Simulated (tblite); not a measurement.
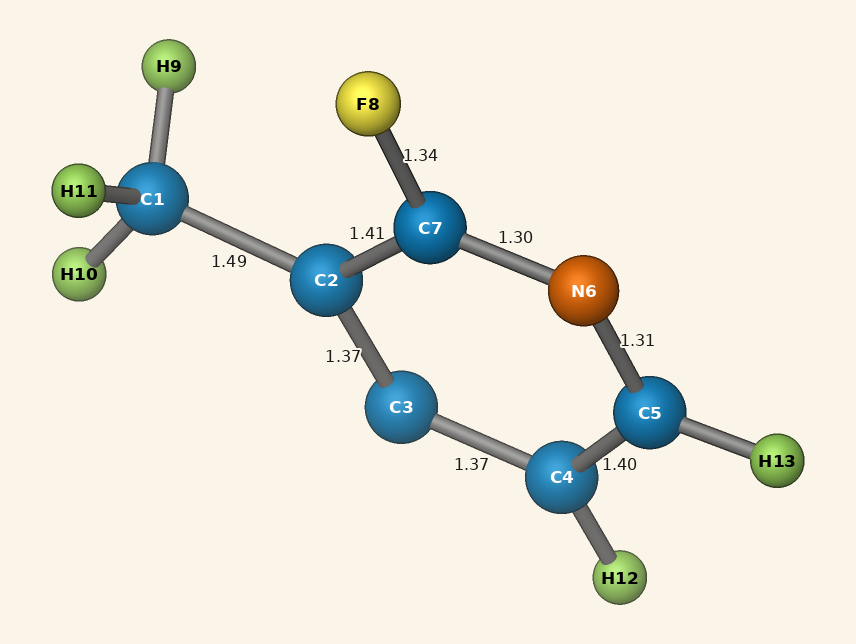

Bond lengths are marked in Å; every bond is drawn as one stick. Charge 0, doublet. Computed geometry: GFN2-xTB optimisation. A GFN2-xTB frequency run at this geometry shows a minimum.

> Assign a bond order to each marked bond.

C1–C2 single; C2–C3 aromatic; C2–C7 aromatic; C3–C4 aromatic; C4–C5 aromatic; C5–N6 aromatic; N6–C7 aromatic; C7–F8 single. This is one Lewis structure.

> Write the SMILES.

Cc1[c]ccnc1F

Timing: the GFN2-xTB harmonic vibrations run behind this (13 atoms in its input) took 0.29 s of wall time on one thread of Arm Neoverse V2, with a peak memory of 0.18 GiB. The host was shared with other jobs.
